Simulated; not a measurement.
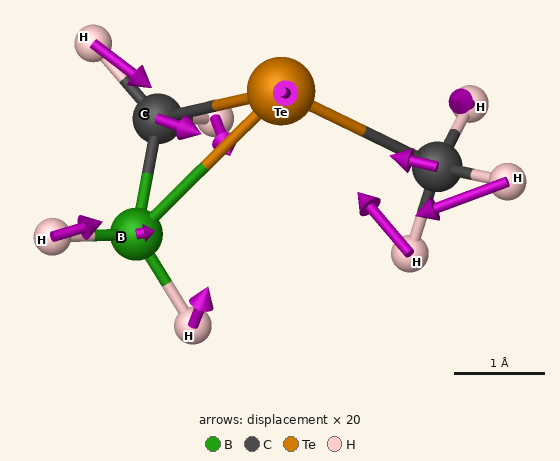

This is a relaxation of C2H7BTe. The starting structure is drawn; purple arrows show the displacements, 20 times their true length. The two geometries are superimposed by the best rigid fit.

Style: ball-and-stick. Shown at a tilt.

The start comes from PBE-D4/def2-SVP.

All numbers below come from RKS PBE0-D4/def2-TZVP.

Input file:
```yaml
crystal:
  periodic: [false, false, false]
  atoms:
    - {symbol: B, position_ang: [-0.317235, 1.601154, 0.222116]}
    - {symbol: C, position_ang: [0.467338, 0.997733, -0.981340]}
    - {symbol: Te, position_ang: [1.245217, -0.184640, 0.743201]}
    - {symbol: C, position_ang: [-0.167387, -1.815932, 0.489309]}
    - {symbol: H, position_ang: [-1.422731, 1.174667, 0.509114]}
    - {symbol: H, position_ang: [0.105948, 2.608353, 0.763776]}
    - {symbol: H, position_ang: [1.331128, 1.522074, -1.427904]}
    - {symbol: H, position_ang: [0.016399, 0.268308, -1.678654]}
    - {symbol: H, position_ang: [-0.121552, -2.447581, 1.395870]}
    - {symbol: H, position_ang: [0.102557, -2.408368, -0.403317]}
    - {symbol: H, position_ang: [-1.174280, -1.372567, 0.388430]}
basis:
  gaussian: {orbitals: def2-TZVP}
hamiltonian: {xc: pbe0, dispersion: d4}
relax: {f_tol: 0.005, max_steps: 150}
```

Run as
```bash
dft run in.yaml --threads 4 --pin off --events-out ev --progress --plain --max-ram 10444MiB
```

Q: Atoms of which element are displaced furthest, and by how much?

A: Hydrogen: up to 0.056 Å, against 0.032 Å for tellurium.

Q: What did the optimiser do to the structure, and how much energy did it gain?

A: The atom that moves furthest after the best rigid fit is H9 (0.056 Å). Largest moves by element: H 0.056 Å, Te 0.032 Å, C 0.029 Å, B 0.011 Å. Near-neighbour distances that change, for instance: C2–Te3 2.231 → 2.184 Å, Te3–C4 2.173 → 2.133 Å, B1–H5 1.219 → 1.199 Å, C2–H7 1.105 → 1.087 Å. The energy falls by 1.41 kcal/mol in 7 geometry steps. Largest force component: 0.54 eV/Å at the start, 0.0024 eV/Å at the end.

Timing: the PBE0-D4/def2-TZVP relaxation behind this (11 atoms in its input) needed 26 s (wall time) on 4 threads of Arm Neoverse V2. The host was shared, and the program was a development build.
